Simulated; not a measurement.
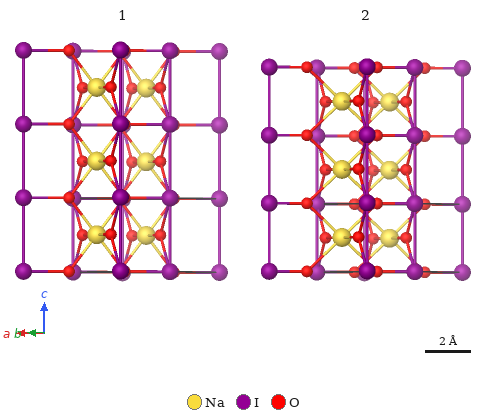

Two geometries of solid NaIO₄ (built on the AlSbO4-65 type type), drawn at one scale. One is the start of a relaxation, the other its converged end. A ball-and-stick model of the cell of the calculation, repeated 1 × 2 × 3 with one cell outlined, seen from a free direction.

Method: DFT, PBEsol, plane waves, PAW. Set-up: plane-wave cutoff 420 eV; k-point mesh 4 × 4 × 6; occupations fermi dirac; smearing width 0.03 eV; no spin polarisation; cell and atoms relaxed; force threshold 0.01 eV/Å; at most 120 steps.

**Which geometry has the lower energy?**

Structure 2 is the relaxed one. The energy falls by 543 meV per atom in 10 accepted moves (14 points after the start). The largest force component goes from 4.2 to 0.0011 eV/Å. Pressure: −13.13 GPa at the start and 0.01 GPa at the end. The line search rejected the trial step at point 2 of the run. The SCF was repeated 3 times at an unchanged geometry on a basis and grid sized afresh for the cell, which shifted the energy by 0.9 meV per atom at most. The largest moves relative to the cell, 0.36 Å, are those of O atoms. Na and I stay in place. The volume changes by −2.5 %, with a = b 4.974 → 5.118 Å (+2.9 %), c 3.332 → 3.079 Å (−7.6 %), γ 91.4° → 95.1°. Some distances before and after: I–O 2.159 → 1.791 Å, Na–O 2.122 → 2.478 Å, I–I 3.332 → 3.079 Å, Na–Na 3.332 → 3.079 Å. Among the angles between lasting bonds that change: O–Na–O 103.4° → 85.6°, Na–O–Na 103.4° → 85.6°, O–Na–O 76.6° → 94.4°. The space group stays Cmmm (No. 65). The run took 19 s on 2 threads of AMD EPYC 7R13 Processor (Zen 3), on a shared host, peak memory 0.61 GiB.
